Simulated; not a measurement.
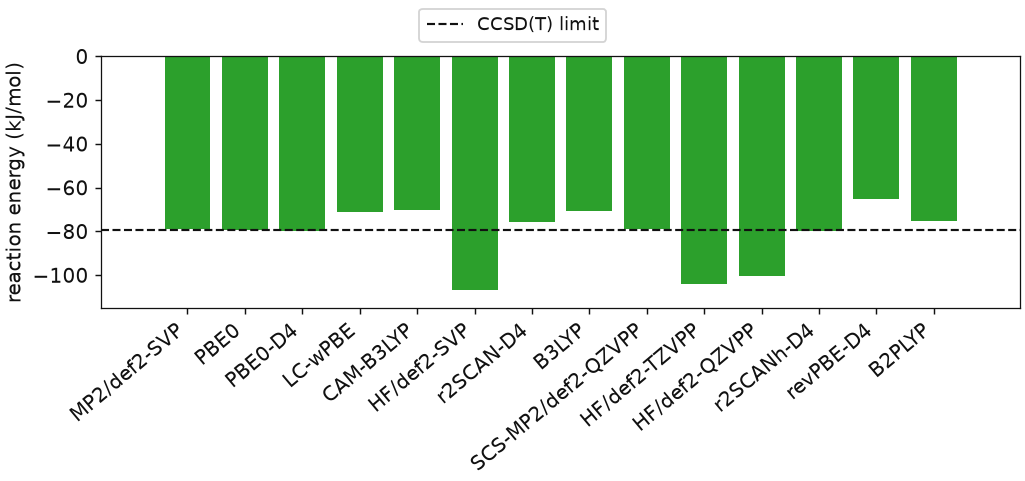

Electronic reaction energy of KF ([F][K]) + HCl (Cl) → KCl ([Cl][K]) + HF (F) (SMILES in brackets) at several levels (functionals in def2-TZVPP unless a basis is named), isolated molecules at PBE0-D4 triple-zeta geometries, minima by their frequencies, no zero-point or thermal terms. The line is frozen-core CCSD(T) at the basis limit (MP2 extrapolated from triple and quadruple zeta, plus CCSD(T) less MP2 in a smaller set). B2PLYP holds a correlation term that converges slowly with the basis, so part of the distance to the limit is basis error. No dispersion term is added to PBE0, LC-wPBE, CAM-B3LYP, B3LYP and B2PLYP. The distance of MP2/def2-SVP, HF/def2-SVP and SCS-MP2/def2-QZVPP to the limit includes basis error.

**What do zero-point energy and temperature add?**

Zero-point change 6.0 kJ/mol; at 298.15 K and 1 bar the CCSD(T) limit plus thermal terms gives an enthalpy of reaction of −73.0 and a free energy of −72.8 kJ/mol (harmonic PBE0-D4 modes, ideal gas).

**Which level comes closest to the line (CCSD(T) limit), and which misses most?**

Closest PBE0 (−79.4 kJ/mol), against −79.5 kJ/mol; farthest HF/def2-SVP (−106.6 kJ/mol).

Note: no scalar relativity up to krypton; outer-core shells are correlated without core-valence functions, which makes the correlated values less sure.
